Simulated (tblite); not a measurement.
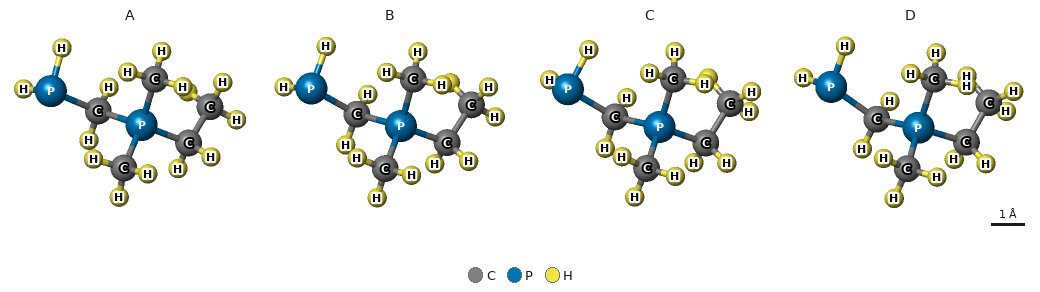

4 geometries from one relaxation of C$_{5}$H$_{15}$P$_{2}$ (charge +1), in shuffled order. Style: ball-and-stick. Shown from a free direction.

Level of theory: tblite, GFN2-xTB geometry optimisation, gas phase. 

### Order the frames from highest to lowest energy.

D, C, B, A. They are steps 0, 17, 38, 105, at +101.7 kJ/mol, +10.6 kJ/mol, +2.24 kJ/mol relative to the last. The largest move after the best rigid fit is that of an H atom, 0.86 Å. Largest moves by element: H 0.86 Å, P 0.43 Å, C 0.31 Å. Among the contacts that change: H–P 1.465 → 1.390 Å, H–P 1.436 → 1.394 Å, C–C 1.488 → 1.526 Å, C–P 1.863 → 1.900 Å. Among the angles between lasting bonds that change: C–P–H 111.6° → 94.8°, H–P–H 106.3° → 92.8°, C–P–H 106.0° → 93.8°. Among other motions, groups turn about C–C by about 20°, C–P by about 20°. Over 105 geometry steps the energy falls by 101.7 kJ/mol. Cost: 0.7 s on 1 thread of Arm Neoverse V2, on a shared host.
